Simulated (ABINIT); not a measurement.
Rpa calculation, with input and output: AlCl (part 1 of 3)

- system: AlCl (P6₃mc, 4 atoms in the cell)
- method: Kohn-Sham DFT of a periodic cell, PW91, PseudoDojo NC SR PBE v0.4 stringent, RPA, no spin polarisation (ABINIT 10.8.3)

The structure was made by swapping elements on the sites of another compound; it need not be a known phase.

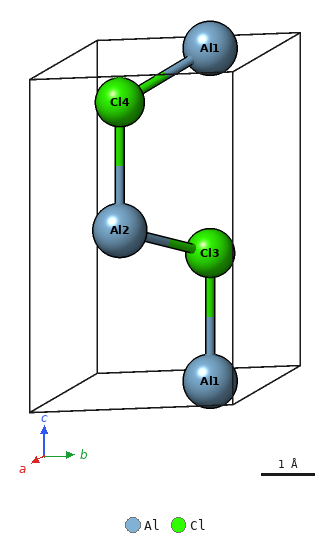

**Figure 1.** The structure (ball-and-stick view of the cell of the calculation, seen slightly off an axis; atoms are numbered from 1 in the order of the input). An atom can appear more than once, as a periodic image.

Input file:
```
# Datasets
ndtset 3

# Pseudopotentials
pp_dirpath "./"
pseudos "Al.upf, Cl.upf"

# Structure
acell 3*1.0
rprim
     7.5208926386     0.0000000000     0.0000000000
    -3.7604463099     6.5132840738     0.0000000000
     0.0000000000     0.0000000000    12.3372275402
ntypat 2
znucl 13 17
natom 4
typat 1 1 2 2
xred
            1/3            2/3            0.0
            2/3            1/3            1/2
            1/3            2/3   0.3849999900
            2/3            1/3   0.8849999900

# Plane-wave basis
ecut 789.130201 eV

# k points
kptopt 1
ngkpt 4 4 2
nshiftk 1
shiftk 0.0 0.0 0.0
istwfk *1

# Exchange and correlation
ixc -109134

# Bands and occupations
occopt 1

# SCF cycle
nstep 80
diemac 6.0

# Output
iomode 3
prteig 0
prtebands 0

# Dataset 1: ground state
nband1 10
tolvrs1 1.0e-12
prtden1 1
prtwf1 0

# Dataset 2: empty bands at fixed density
iscf2 -2
getden2 1
nband2 176
nbdbuf2 16
tolwfr2 1.0e-12
nstep2 120
prtden2 0

# Dataset 3: screening
optdriver3 3
getwfk3 2
nband3 160
ecuteps3 5.5
ecutwfn3 17.0
inclvkb3 2
gwcalctyp3 1
gwrpacorr3 1
nfreqim3 6
```

Run on 1 thread of AMD EPYC (Zen 3), 192 GiB of memory available, shared host.

Launched with:
```bash
abinit run.abi > log 2>&1
```

Log:
```
.Version 10.8.3 of ABINIT
 DATASET    1 : space group P6_3 m c (#186); Bravais hP (primitive hexag.)
================================================================================
 Values of the parameters that define the memory need for DATASET  1.
     intxc =       0    ionmov =       0      iscf =       7    lmnmax =       6
     lnmax =       6     mgfft =      60  mpssoang =       3    mqgrid =    3001
     natom =       4  nloc_mem =       1    nspden =       1   nspinor =       1
    nsppol =       1      nsym =      12    n1xccc =    2501    ntypat =       2
    occopt =       1   xclevel =       2
       mpw =        4523          nfft =       96000          nkpt =           8
================================================================================
================================================================================

 DATASET    2 : space group P6_3 m c (#186); Bravais hP (primitive hexag.)
================================================================================
 Values of the parameters that define the memory need for DATASET  2.
     intxc =       0    ionmov =       0      iscf =      -2    lmnmax =       6
     lnmax =       6     mgfft =      60  mpssoang =       3    mqgrid =    3001
     natom =       4  nloc_mem =       1    nspden =       1   nspinor =       1
    nsppol =       1      nsym =      12    n1xccc =    2501    ntypat =       2
    occopt =       1   xclevel =       2
       mpw =        4523          nfft =       96000          nkpt =           8
================================================================================
================================================================================

 DATASET    3 : space group P6_3 m c (#186); Bravais hP (primitive hexag.)
================================================================================
 Values of the parameters that define the memory need for DATASET  3.
     intxc =       0    ionmov =       0      iscf =       7    lmnmax =       6
     lnmax =       6     mgfft =      48  mpssoang =       3    mqgrid =    3001
     natom =       4  nloc_mem =       1    nspden =       1   nspinor =       1
    nsppol =       1      nsym =      12    n1xccc =    2501    ntypat =       2
    occopt =       1   xclevel =       2
       mpw =        2039          nfft =       43200          nkpt =           8
================================================================================
================================================================================

--------------------------------------------------------------------------------
------------- Echo of variables that govern the present computation ------------
--------------------------------------------------------------------------------
 -outvars: echo values of preprocessed input variables --------
            acell      1.0000000000E+00  1.0000000000E+00  1.0000000000E+00 Bohr
              amu      2.69815390E+01  3.54527000E+01
           diemac      6.00000000E+00
             ecut1     2.90000000E+01 Hartree
             ecut2     2.90000000E+01 Hartree
             ecut3     1.70000000E+01 Hartree
          ecuteps1     0.00000000E+00 Hartree
          ecuteps2     0.00000000E+00 Hartree
          ecuteps3     5.50000000E+00 Hartree
          ecutwfn1     0.00000000E+00 Hartree
          ecutwfn2     0.00000000E+00 Hartree
          ecutwfn3     1.70000000E+01 Hartree
           getden1          0
           getden2          1
           getden3          0
           getwfk1          0
           getwfk2          0
           getwfk3          2
        gwcalctyp1          0
        gwcalctyp2          0
        gwcalctyp3          1
        gwrpacorr1          0
        gwrpacorr2          0
        gwrpacorr3          1
             iscf1          7
             iscf2         -2
             iscf3          7
              ixc     -109134
           jdtset        1    2    3
         kptrlatt        4    0    0      0    4    0      0    0    2
          kptrlen      2.46744551E+01
            natom           4
            nband1         10
            nband2        176
            nband3        160
           nbdbuf1          0
           nbdbuf2         16
           nbdbuf3          0
           ndtset           3
          nfreqim1         -1
          nfreqim2         -1
          nfreqim3          6
            ngfft1         40      40      60
            ngfft2         40      40      60
            ngfft3         30      30      48
             nkpt           8
           npweps1          0
           npweps2          0
           npweps3        373
            nstep1         80
            nstep2        120
            nstep3         80
             nsym          12
           ntypat           2
        optdriver1          0
        optdriver2          0
        optdriver3          3
           prtden1          1
           prtden2          0
           prtden3          1
        prtebands           0
           prteig           0
            prtwf1          0
            prtwf2          1
            prtwf3          1
            rprim      7.5208926386E+00  0.0000000000E+00  0.0000000000E+00
                      -3.7604463099E+00  6.5132840738E+00  0.0000000000E+00
                       0.0000000000E+00  0.0000000000E+00  1.2337227540E+01
          spgroup         186
           tolvrs1     1.00000000E-12
           tolvrs2     0.00000000E+00
           tolvrs3     0.00000000E+00
           tolwfr1     0.00000000E+00
           tolwfr2     1.00000000E-12
           tolwfr3     0.00000000E+00
            typat      1  1  2  2
           xangst      3.3161770735E-09  2.2977876651E+00  0.0000000000E+00
                       1.9899424953E+00  1.1488938326E+00  3.2642898278E+00
                       3.3161770735E-09  2.2977876651E+00  2.5135031021E+00
                       1.9899424953E+00  1.1488938326E+00  5.7777929299E+00
            xcart      6.2666664539E-09  4.3421893825E+00  0.0000000000E+00
                       3.7604463224E+00  2.1710946913E+00  6.1686137701E+00
                       6.2666664539E-09  4.3421893825E+00  4.7498324796E+00
                       3.7604463224E+00  2.1710946913E+00  1.0918446250E+01
             xred      3.3333333333E-01  6.6666666667E-01  0.0000000000E+00
                       6.6666666667E-01  3.3333333333E-01  5.0000000000E-01
                       3.3333333333E-01  6.6666666667E-01  3.8499999000E-01
                       6.6666666667E-01  3.3333333333E-01  8.8499999000E-01
            znucl       13.00000   17.00000

================================================================================

 chkinp: Checking input parameters for consistency, jdtset=   1.

 chkinp: Checking input parameters for consistency, jdtset=   2.

 chkinp: Checking input parameters for consistency, jdtset=   3.

================================================================================
== DATASET  1 ==================================================================

--- !DatasetInfo
iteration_state: {dtset: 1, }
dimensions: {natom: 4, nkpt: 8, mband: 10, nsppol: 1, nspinor: 1, nspden: 1, mpw: 4523, }
cutoff_energies: {ecut:  29.0, pawecutdg:  -1.0, }
electrons: {nelect:   2.00000000E+01, charge:   0.00000000E+00, occopt:   1.00000000E+00, tsmear:   1.00000000E-02, }
meta: {optdriver: 0, ionmov: 0, optcell: 0, iscf: 7, paral_kgb: 0, }
...

 Real(R)+Recip(G) space primitive vectors, cartesian coordinates (Bohr,Bohr^-1):
 R(1)=  7.5208926  0.0000000  0.0000000  G(1)=  0.1329629  0.0767662  0.0000000
 R(2)= -3.7604463  6.5132841  0.0000000  G(2)=  0.0000000  0.1535324  0.0000000
 R(3)=  0.0000000  0.0000000 12.3372275  G(3)=  0.0000000  0.0000000  0.0810555
 Unit cell volume ucvol=  6.0434785E+02 bohr^3
 Angles (23,13,12)=  9.00000000E+01  9.00000000E+01  1.20000000E+02 degrees

 getcut: wavevector=  0.0000  0.0000  0.0000  ngfft=  40  40  60
         ecut(hartree)=     29.000   => boxcut(ratio)=   2.00618

--- Pseudopotential description ------------------------------------------------
- pspini: atom type   1  psp file is ./Al.upf
  13.00000   3.00000  171031                  znucl, zion, pspdat
12 -101130 2 -1 1876                          pspcod,pspxc,lmax,lloc,mmax
     nproj     2     2     2

- pspini: atom type   2  psp file is ./Cl.upf
  17.00000   7.00000  171031                  znucl, zion, pspdat
12 -101130 2 -1 1028                          pspcod,pspxc,lmax,lloc,mmax
     nproj     2     2     2

   5.28366825E+02                                ecore*ucvol(ha*bohr**3)
--------------------------------------------------------------------------------

================================================================================

--- !BeginCycle
iteration_state: {dtset: 1, }
solver: {iscf: 7, nstep: 80, nline: 4, wfoptalg: 0, }
tolerances: {tolvrs: 1.00E-12, }
...

     iter   Etot(hartree)      deltaE(h)  residm     vres2
 ETOT  1  -37.353742240288    -3.735E+01 5.106E-02 2.083E+01
 ETOT  2  -37.414874441574    -6.113E-02 3.156E-03 5.257E+00
 ETOT  3  -37.417016824066    -2.142E-03 7.875E-04 3.621E-01
 ETOT  4  -37.417657528310    -6.407E-04 5.458E-04 2.297E-02
 ETOT  5  -37.418013416456    -3.559E-04 2.843E-04 8.107E-03
 ETOT  6  -37.418217340812    -2.039E-04 1.948E-04 1.228E-03
 ETOT  7  -37.418330922604    -1.136E-04 9.123E-05 1.756E-03
 ETOT  8  -37.418393332658    -6.241E-05 5.866E-05 5.110E-04
 ETOT  9  -37.418427485186    -3.415E-05 2.753E-05 6.353E-04
 ETOT 10  -37.418445998232    -1.851E-05 1.692E-05 3.067E-05
 ETOT 11  -37.418455902577    -9.904E-06 8.066E-06 2.843E-05
 ETOT 12  -37.418461194014    -5.291E-06 5.055E-06 3.575E-04
 ETOT 13  -37.418463999219    -2.805E-06 2.325E-06 4.069E-04
 ETOT 14  -37.418465409321    -1.410E-06 1.557E-06 1.370E-03
 ETOT 15  -37.418466279336    -8.700E-07 6.542E-07 7.828E-04
 ETOT 16  -37.418466747438    -4.681E-07 4.215E-07 5.639E-04
 ETOT 17  -37.418466977768    -2.303E-07 1.844E-07 4.630E-04
 ETOT 18  -37.418467153905    -1.761E-07 7.912E-08 1.865E-05
 ETOT 19  -37.418467219159    -6.525E-08 5.616E-08 2.212E-06
 ETOT 20  -37.418467250879    -3.172E-08 2.285E-08 3.540E-06
 ETOT 21  -37.418467267622    -1.674E-08 1.686E-08 8.297E-06
 ETOT 22  -37.418467277609    -9.987E-09 6.213E-09 1.979E-06
 ETOT 23  -37.418467282394    -4.785E-09 4.620E-09 1.238E-06
 ETOT 24  -37.418467284428    -2.034E-09 1.505E-09 2.943E-06
 ETOT 25  -37.418467286236    -1.808E-09 1.378E-09 5.752E-07
 ETOT 26  -37.418467287000    -7.648E-10 4.793E-10 2.239E-07
 ETOT 27  -37.418467287421    -4.203E-10 3.888E-10 4.828E-08
 ETOT 28  -37.418467287613    -1.927E-10 1.338E-10 7.021E-08
 ETOT 29  -37.418467287735    -1.218E-10 1.140E-10 3.507E-10
 ETOT 30  -37.418467287793    -5.748E-11 3.968E-11 3.422E-10
 ETOT 31  -37.418467287823    -2.979E-11 3.160E-11 1.032E-09
 ETOT 32  -37.418467287838    -1.574E-11 1.081E-11 1.420E-09
 ETOT 33  -37.418467287846    -7.553E-12 8.756E-12 2.773E-09
 ETOT 34  -37.418467287849    -3.304E-12 3.124E-12 7.881E-09
 ETOT 35  -37.418467287851    -1.585E-12 2.450E-12 1.119E-08
 ETOT 36  -37.418467287852    -1.194E-12 8.924E-13 1.334E-08
 ETOT 37  -37.418467287854    -1.670E-12 6.004E-13 6.302E-09
 ETOT 38  -37.418467287854    -9.237E-13 1.894E-13 1.823E-09
 ETOT 39  -37.418467287854     2.132E-13 1.678E-13 2.138E-09
 ETOT 40  -37.418467287854    -1.990E-13 5.777E-14 3.029E-09
 ETOT 41  -37.418467287854     5.684E-14 4.451E-14 2.802E-09
 ETOT 42  -37.418467287854     4.263E-14 1.051E-14 1.099E-09
 ETOT 43  -37.418467287855    -3.766E-13 6.648E-15 2.954E-11
 ETOT 44  -37.418467287855    -5.684E-14 5.085E-15 2.552E-10
 ETOT 45  -37.418467287855     1.847E-13 7.327E-16 9.290E-11
 ETOT 46  -37.418467287855    -2.274E-13 2.702E-16 1.491E-11
 ETOT 47  -37.418467287855     1.563E-13 2.949E-16 1.911E-11
 ETOT 48  -37.418467287855    -2.487E-13 5.357E-17 4.286E-13

 At SCF step   48       vres2   =  4.29E-13 < tolvrs=  1.00E-12 =>converged.

 Cartesian components of stress tensor (hartree/bohr^3)
  sigma(1 1)= -6.80116209E-04  sigma(3 2)=  0.00000000E+00
  sigma(2 2)= -6.80116206E-04  sigma(3 1)=  0.00000000E+00
  sigma(3 3)= -5.79294989E-04  sigma(2 1)= -1.10625584E-12

--- !ResultsGS
iteration_state: {dtset: 1, }
comment   : Summary of ground state results
lattice_vectors:
- [  7.5208926,   0.0000000,   0.0000000, ]
- [ -3.7604463,   6.5132841,   0.0000000, ]
- [  0.0000000,   0.0000000,  12.3372275, ]
lattice_lengths: [   7.52089,    7.52089,   12.33723, ]
lattice_angles: [ 90.000,  90.000, 120.000, ] # degrees, (23, 13, 12)
lattice_volume:   6.0434785E+02
convergence: {deltae: -2.487E-13, res2:  4.286E-13, residm:  5.357E-17, diffor: null, }
etotal    :  -3.74184673E+01
entropy   :   0.00000000E+00
fermie    :   2.05654303E-01
cartesian_stress_tensor: # hartree/bohr^3
- [ -6.80116209E-04,  -1.10625584E-12,   0.00000000E+00, ]
- [ -1.10625584E-12,  -6.80116206E-04,   0.00000000E+00, ]
- [  0.00000000E+00,   0.00000000E+00,  -5.79294989E-04, ]
pressure_GPa:   1.9021E+01
xred      :
- [  3.3333E-01,   6.6667E-01,   0.0000E+00, Al]
- [  6.6667E-01,   3.3333E-01,   5.0000E-01, Al]
- [  3.3333E-01,   6.6667E-01,   3.8500E-01, Cl]
- [  6.6667E-01,   3.3333E-01,   8.8500E-01, Cl]
cartesian_forces: # hartree/bohr
- [  0.00000000E+00,  -1.05832506E-26,   5.88465692E-03, ]
- [  0.00000000E+00,  -1.05832506E-26,   5.88465692E-03, ]
- [  4.58268194E-27,   3.43955645E-26,  -5.88465692E-03, ]
- [ -4.58268194E-27,  -1.32290633E-26,  -5.88465692E-03, ]
force_length_stats: {min:   5.88465692E-03, max:   5.88465692E-03, mean:   5.88465692E-03, }
...

 Integrated electronic density in atomic spheres:
 ------------------------------------------------
 Atom  Sphere_radius  Integrated_density
    1        2.00000          0.91960108
    2        2.00000          0.91960108
    3        2.00000          5.11423668
    4        2.00000          5.11423668
================================================================================

 ----iterations are completed or convergence reached----

 Mean square residual over all n,k,spin=   87.456E-19; max=  53.574E-18
 reduced coordinates (array xred) for    4 atoms
       0.333333333333      0.666666666667      0.000000000000
       0.666666666667      0.333333333333      0.500000000000
       0.333333333333      0.666666666667      0.384999990000
       0.666666666667      0.333333333333      0.884999990000
 rms dE/dt=  4.1917E-02; max dE/dt=  7.3063E-02; dE/dt below (all hartree)
    1       0.000000000000      0.000000000000     -0.072137248294
    2       0.000000000000      0.000000000000     -0.072137248294
    3       0.000000000000     -0.000000000000      0.073063454561
    4       0.000000000000      0.000000000000      0.073063454561

 cartesian coordinates (angstrom) at end:
    1      0.00000000331618     2.29778766510276     0.00000000000000
    2      1.98994249530571     1.14889383255138     3.26428982778483
    3      0.00000000331618     2.29778766510276     2.51350310210852
    4      1.98994249530571     1.14889383255138     5.77779292989334

 cartesian forces (hartree/bohr) at end:
    1      0.00000000000000    -0.00000000000000     0.00588465692077
    2      0.00000000000000    -0.00000000000000     0.00588465692077
    3      0.00000000000000     0.00000000000000    -0.00588465692077
    4     -0.00000000000000    -0.00000000000000    -0.00588465692077
 frms,max,avg= 3.3975083E-03 5.8846569E-03   0.000E+00  0.000E+00 -3.754E-05 h/b

 cartesian forces (eV/Angstrom) at end:
    1      0.00000000000000    -0.00000000000000     0.30260122545996
    2      0.00000000000000    -0.00000000000000     0.30260122545996
    3      0.00000000000000     0.00000000000000    -0.30260122545996
    4     -0.00000000000000    -0.00000000000000    -0.30260122545996
 frms,max,avg= 1.7470690E-01 3.0260123E-01   0.000E+00  0.000E+00 -1.930E-03 e/A
 length scales=  1.000000000000  1.000000000000  1.000000000000 bohr
              =  0.529177210544  0.529177210544  0.529177210544 angstroms
 Fermi (or HOMO) energy (hartree) =   0.20565   Average Vxc (hartree)=  -0.32522
 Eigenvalues (hartree) for nkpt=   8  k points:
 kpt#   1, nband= 10, wtk=  0.03125, kpt=  0.0000  0.0000  0.0000 (reduced coord)
  -0.50017   -0.48562   -0.13095   -0.05225   -0.05225   -0.04069   -0.04069   -0.03295
   0.06396    0.12854
 prteigrs : prtvol=0 or 1, do not print more k-points.
```

The ABINIT run behind this (4 atoms in its input) took 7.6 min on one thread of AMD EPYC 7R43 (Zen 3). The machine was shared, so the time is rough.
